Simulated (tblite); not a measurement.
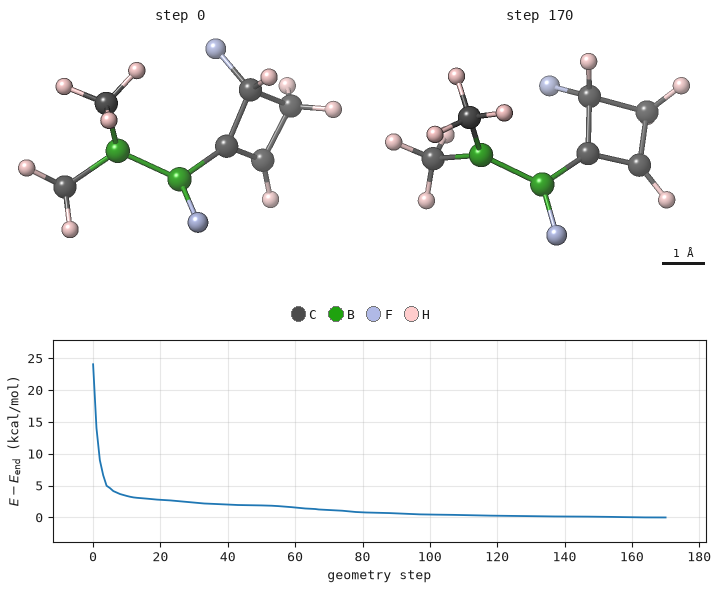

First and last geometry of a relaxation of C6H10B2F2, with the history of the run. Style: ball-and-stick. Shown at a tilt.

Level of theory: GFN2-xTB geometry optimisation, gas phase (tblite). 

Q: What do the curves and the structures tell?

A: It converged. The largest move after the best rigid fit is that of an H atom, 1.78 Å. By element the largest moves are H 1.78 Å, F 1.48 Å, C 0.78 Å, B 0.38 Å. Near-neighbour distances that change, for instance: B–F 1.463 → 1.337 Å, C–C 1.476 → 1.547 Å, C–C 1.478 → 1.519 Å, C–C 1.316 → 1.348 Å. Among the angles between lasting bonds that change: C–C–H 109.7° → 117.0°, B–C–C 138.4° → 131.8°, H–C–H 111.8° → 105.6°. Among other motions, torsion angles change about B–C by about 55°. Over 170 geometry steps the energy falls by 24.1 kcal/mol.

Run time: the GFN2-xTB geometry optimisation behind this (20 atoms in its input) needed 2.3 s (wall time) on one thread of Arm Neoverse N1, with a peak memory of 0.18 GiB. The host was shared with other jobs.
